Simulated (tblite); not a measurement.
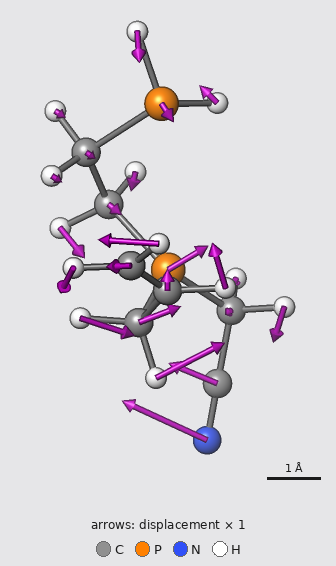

This is a relaxation of C$_{7}$H$_{13}$NP$_{2}$. The starting structure is drawn; purple arrows show the displacements, at their true length. The two geometries are superimposed by the best rigid fit.

The picture is a ball-and-stick view, seen from a free direction.

All numbers below come from GFN2-xTB geometry optimisation, gas phase (tblite). 

**Describe the change and its energy.**

Over 178 geometry steps the energy falls by 2.862 eV. The largest move after the best rigid fit is that of the N atom, 1.82 Å. Largest moves by element: N 1.82 Å, H 1.50 Å, C 1.02 Å, P 0.90 Å. Some distances before and after: P–P 3.366 → 2.726 Å, H–P 1.469 → 1.403 Å, C–P 1.828 → 1.891 Å, H–P 1.450 → 1.396 Å. Bond angles that change, for instance: C–P–C 118.3° → 97.7°, C–P–C 116.8° → 97.3°, H–P–H 109.7° → 92.3°. Groups turn about C–C by about 30°.
